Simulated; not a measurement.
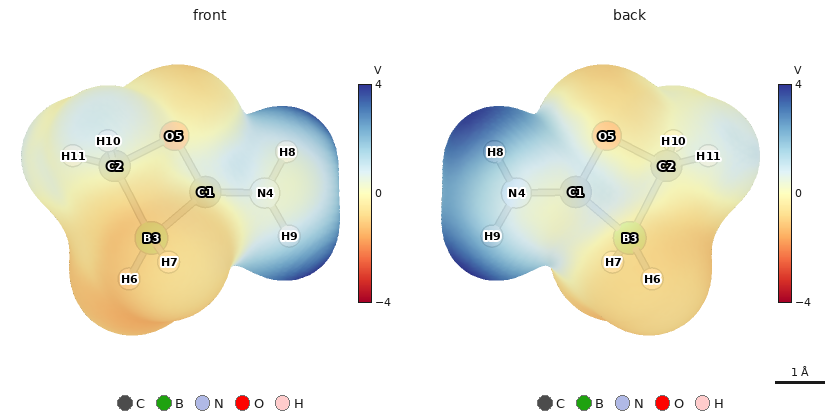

*C2H6BNO. The molecular electrostatic potential painted on the density surface at 0.004 e/bohr³, seen from the front and from behind; the colour scale runs from red (negative) to blue (positive).*

Geometry: PBE-D3(BJ)/def2-SVP.

Theory: isolated molecule in a Gaussian basis; Kohn-Sham density functional theory, functional PBE0.

The calculation's input:

```
crystal:
  periodic: [false, false, false]
  atoms:
    - {symbol: C, position_ang: [0.778887, -0.104067, -0.130373]}
    - {symbol: C, position_ang: [-0.659429, -0.812943, 1.171891]}
    - {symbol: B, position_ang: [0.887609, -1.338698, 0.881280]}
    - {symbol: N, position_ang: [1.468118, 0.571249, -1.043925]}
    - {symbol: O, position_ang: [-0.455913, 0.278800, 0.133781]}
    - {symbol: H, position_ang: [1.019531, -2.426461, 0.318810]}
    - {symbol: H, position_ang: [1.719093, -1.171622, 1.774449]}
    - {symbol: H, position_ang: [1.065623, 1.371846, -1.540386]}
    - {symbol: H, position_ang: [2.422798, 0.286334, -1.257714]}
    - {symbol: H, position_ang: [-0.904494, -0.306469, 2.126405]}
    - {symbol: H, position_ang: [-1.524621, -1.418012, 0.835707]}
basis:
  gaussian: {orbitals: def2-TZVPD}
hamiltonian: {xc: pbe0}
output: {forces: true, orbitals: {seedname: orbitals}}
```

Launched as:

```sh
dft run input.yaml --threads 2 --pin off --max-ram 5220MiB --events-out events.jsonl --progress --plain --runs-dir runs
```

### Which sites attract a positive test charge, and which a negative one?

A positive charge is drawn to the negative regions and a negative charge to the positive ones. The most negative region (about −1.5 V, or −35 kcal/mol for a unit charge) lies over H7, the most positive (about +3.8 V, or +88 kcal/mol for a unit charge) over H8 and H9.

Cost: the run behind this (11 atoms in its input) took 4.8 s of wall time on 2 threads of Intel Xeon 6975P-C (Granite Rapids). The host was shared, and the program was a development build.
